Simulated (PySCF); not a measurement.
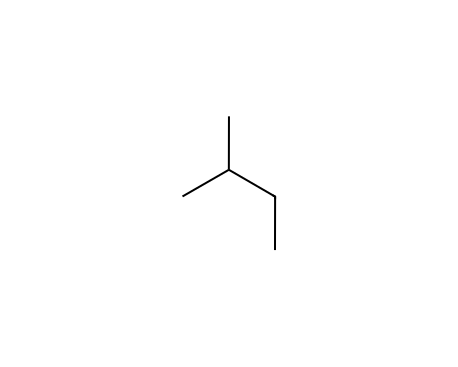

Structural formula above. The computed structure is the end point of a PBE0-D3(BJ)/def2-SVP optimisation. No frequency run is at hand to confirm it as a minimum.

What does the molecule look like in three dimensions?

The molecule is C₅H₁₂. SMILES: `CCC(C)C`. It has no ring. The point group is C1. Coordination: 5 C tetrahedral.

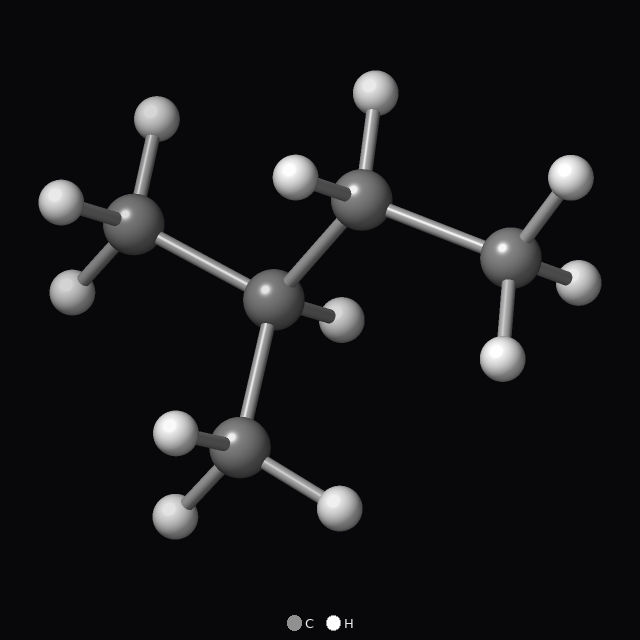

Timing: the PBE0-D3(BJ)/def2-SVP geometry optimisation behind this (17 atoms in its input) took 39 s (wall time) on one thread (processor not recorded).
